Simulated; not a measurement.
Single-point calculation of ThGa$_{2}$ (part 2 of 2)

Continued. System: ThGa$_{2}$ (slab, 12 atoms in the cell). Method: DFT PBEsol, scalar-relativistic, plane waves, PAW, no spin polarisation; cutoff 420 eV, 9×6×1 k-mesh, Gaussian smearing of 0.1 eV. It belongs to a series of runs on one base structure; here: (1 0 1) slab cut from the bulk.

Geometry of the input (Å; fractional positions):
```
4.2181  0.0000  0.0000
-2.1091  5.5630  0.0000
0.0000  0.0000  24.1835
Ga 0.4297  0.8593  0.3101
Th 0.7156  0.4312  0.3291
Ga 0.0015  0.0031  0.3481
Ga 0.1453  0.2905  0.4241
Th 0.4312  0.8624  0.4430
Ga 0.7171  0.4342  0.4620
Ga 0.8609  0.7217  0.5380
Th 0.1468  0.2936  0.5570
Ga 0.4327  0.8654  0.5759
Ga 0.5765  0.1529  0.6519
Th 0.8624  0.7248  0.6709
Ga 0.1483  0.2966  0.6899
```

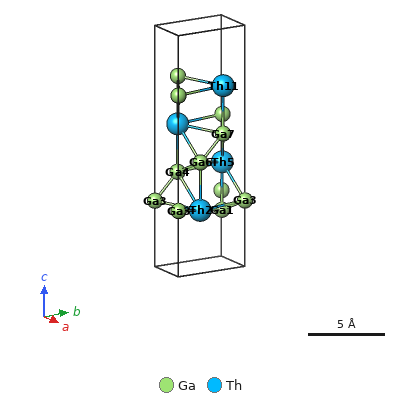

Figure 1. The structure as given in the input (ball-and-stick view of the cell of the calculation, with the vacuum cut short, seen slightly off an axis; atoms are numbered from 1 in the order of the input).

Output, continued:
```
  k-point 0: bands = ["-36.0931", "-36.0931", "-35.5908", "-35.5763", "-14.0631", "-14.0592", "-13.9511", "-13.9421", "-13.7041", "-13.7036", "-13.7022", "-13.5584", "-13.5300", "-13.3556", "-13.3293", "-13.2834", "-10.8063", "-10.8003", "-10.7231", "-10.7200", "-10.6850", "-10.6484", "-10.6434", "-10.5900", "-10.5774", "-10.5680", "-10.5634", "-10.5386", "-10.5177", "-10.5127", "-10.5047", "-10.5018", "-10.4296", "-10.4283", "-10.3834", "-10.3565", "-10.3494", "-10.3247", "-10.3044", "-10.2928", "-10.2861", "-10.2854", "-10.2705", "-10.2675", "-10.2658", "-10.2348", "-10.1874", "-10.1828", "-10.1277", "-10.1250", "-10.1166", "-10.1165", "-10.1078", "-10.1072", "-10.0908", "-10.0876", "-5.5488", "-4.7257", "-3.9273", "-3.7190", "-0.8008", "-0.0333", "0.9421", "1.5368", "1.7583", "2.0985", "2.1062", "2.2160", "2.7698", "2.8021", "2.8369", "2.9795", "3.2756", "3.4260", "3.5075", "3.8428", "3.9409", "4.5700", "4.8987", "4.9569", "5.1026", "5.3049", "5.3869", "5.4688", "5.4811", "5.4955", "5.4984", "5.5871", "5.6464", "5.6488", "5.6975", "5.7109"]
  k-point 1: bands = ["-36.0930", "-36.0930", "-35.5899", "-35.5772", "-14.0760", "-14.0625", "-13.9671", "-13.9604", "-13.7130", "-13.7029", "-13.7024", "-13.5686", "-13.5191", "-13.3465", "-13.3303", "-13.2768", "-10.8105", "-10.7994", "-10.7246", "-10.7196", "-10.6801", "-10.6495", "-10.6430", "-10.5951", "-10.5769", "-10.5763", "-10.5641", "-10.5392", "-10.5153", "-10.5069", "-10.5040", "-10.4974", "-10.4350", "-10.4330", "-10.3930", "-10.3633", "-10.3477", "-10.3281", "-10.2986", "-10.2919", "-10.2840", "-10.2840", "-10.2719", "-10.2716", "-10.2657", "-10.2336", "-10.1822", "-10.1791", "-10.1279", "-10.1250", "-10.1148", "-10.1147", "-10.1079", "-10.1070", "-10.0919", "-10.0890", "-5.3555", "-4.5639", "-3.8533", "-3.5648", "-1.1874", "-0.0374", "0.9129", "1.2294", "1.6806", "1.9469", "2.3384", "2.4195", "2.8301", "2.8784", "2.9836", "3.0222", "3.0973", "3.3314", "3.6326", "3.8533", "4.1857", "4.4508", "4.7403", "4.8934", "5.0980", "5.1893", "5.2277", "5.3109", "5.4614", "5.4858", "5.5377", "5.5733", "5.6181", "5.6679", "5.6900", "5.7063"]
  k-point 2: bands = ["-36.0929", "-36.0929", "-35.5874", "-35.5795", "-14.1016", "-14.0761", "-14.0008", "-13.9846", "-13.7342", "-13.7004", "-13.7000", "-13.5849", "-13.5026", "-13.3310", "-13.3296", "-13.2649", "-10.8189", "-10.7971", "-10.7273", "-10.7195", "-10.6708", "-10.6500", "-10.6439", "-10.6070", "-10.5873", "-10.5773", "-10.5708", "-10.5388", "-10.5124", "-10.5030", "-10.5024", "-10.4788", "-10.4452", "-10.4428", "-10.4084", "-10.3735", "-10.3472", "-10.3333", "-10.2913", "-10.2902", "-10.2845", "-10.2822", "-10.2768", "-10.2708", "-10.2674", "-10.2312", "-10.1738", "-10.1705", "-10.1285", "-10.1252", "-10.1109", "-10.1106", "-10.1082", "-10.1068", "-10.0944", "-10.0924", "-4.8462", "-4.1864", "-3.7981", "-3.2114", "-1.6748", "-0.3707", "0.2122", "1.1175", "1.5464", "2.0623", "2.5816", "2.5876", "2.7911", "2.8816", "2.9521", "3.0991", "3.2294", "3.3203", "3.6622", "3.9020", "4.5097", "4.5410", "4.6387", "4.8545", "4.9418", "4.9606", "5.1505", "5.2850", "5.3738", "5.4615", "5.5190", "5.5858", "5.6020", "5.6522", "5.6685", "5.7074"]
  k-point 27: bands = ["-36.0846", "-36.0846", "-35.5781", "-35.5713", "-14.0308", "-14.0267", "-14.0136", "-14.0124", "-13.9289", "-13.9226", "-13.6643", "-13.6628", "-13.6279", "-13.4875", "-13.4196", "-13.3953", "-10.8661", "-10.8565", "-10.8047", "-10.7800", "-10.6812", "-10.6758", "-10.6520", "-10.6152", "-10.6088", "-10.6053", "-10.5735", "-10.5606", "-10.5569", "-10.5560", "-10.4898", "-10.4323", "-10.4228", "-10.3880", "-10.3781", "-10.3650", "-10.3128", "-10.2978", "-10.2936", "-10.2886", "-10.2814", "-10.2534", "-10.2478", "-10.2209", "-10.2017", "-10.1782", "-10.1778", "-10.1605", "-10.1495", "-10.1480", "-10.1362", "-10.1359", "-10.0286", "-10.0277", "-9.9991", "-9.9972", "-3.6739", "-3.4681", "-3.3239", "-2.3400", "-2.1272", "-1.8651", "-1.5340", "-1.1391", "1.4341", "1.7895", "1.9085", "2.4715", "2.6569", "2.8059", "2.8963", "3.0428", "3.2207", "3.3778", "3.5527", "3.8531", "4.1513", "4.5983", "4.7900", "4.8706", "5.0967", "5.4143", "5.4449", "5.4919", "5.4983", "5.5138", "5.6645", "5.6760", "5.7008", "5.7852", "5.8034", "5.8479"]
```

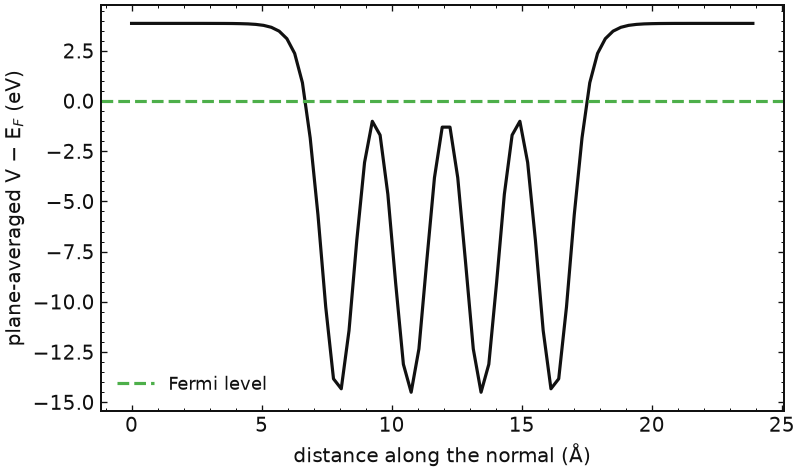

Figure 2. Plane average of the electrostatic potential energy of an electron across the cell, from the Fermi level. The vacuum level lies 3.87 eV above the Fermi level.

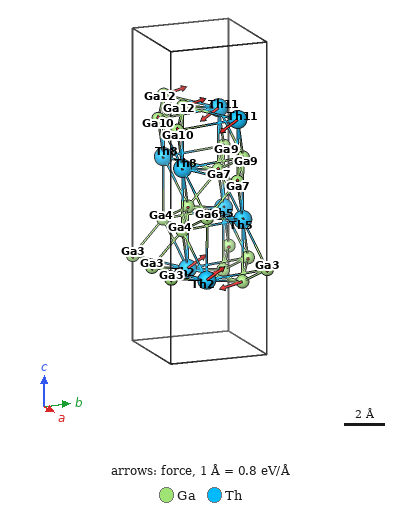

Figure 3. Forces on the atoms as red arrows (ball-and-stick view of the 2 × 1 repeat of the cell, with the vacuum cut short, seen slightly off an axis; atoms are numbered from 1 in the order of the input). The largest act on Ga1, Ga12 (1.04 eV/Å); Th2, Th11 (0.97 eV/Å). The geometry is not a stationary point of this energy.

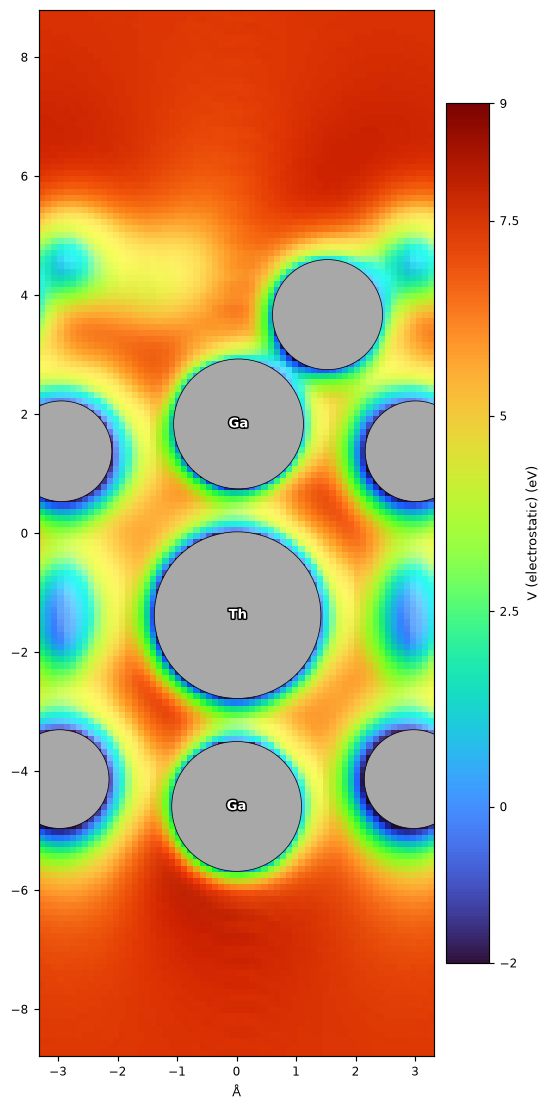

Figure 4. Electrostatic potential (local pseudopotential plus Hartree) felt by an electron on the (11̄0) plane of the calculation cell, a cut from vacuum to vacuum. Grey discs, where drawn, cover atomic cores. The plane passes through Ga and Th nuclei. The fields are those of the smooth PAW valence density.

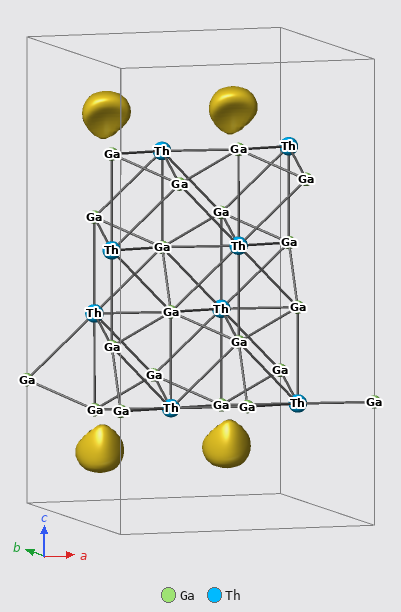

Figure 5. Isosurface of the electron localisation function at 0.7 (yellow), seen at an oblique angle. Core shells and regions of very low density are left out. Sticks mark near contacts. Counts are for one cell; the picture repeats the cell along the surface.  Values along some short contacts: Ga–Ga (2.44 Å): the ELF is about 0.50 at the midpoint (no shared electron pair). Th–Ga (3.21 Å): the ELF is about 0.20 at the midpoint; no localised pair between them.

Summary:

| quantity | value |
| --- | --- |
| outcome | converged |
| electrons treated | 152 |
| free energy | −82173.8695 eV |
| work function, top face | 3.87 eV |
| work function, bottom face | 3.87 eV |
| Fermi energy | 4.063 eV |
| gap on the k-point mesh | none (metallic) |
| work function (upper face) | 3.87 eV |
| largest force (length of the vector) | 1.044 eV/Å |
| hardware | 2 threads of Arm Neoverse V2, 24 GiB of memory available, shared host |
| wall time | 2.1 min (CPU time 4.2 min) |
| peak memory | 1.5 GiB |

Warnings of the run: the k-point mesh lowers the symmetry that the run can use; the exchange-correlation potential is rough where the density is thin. Spin–orbit coupling is left out, which matters for Th.
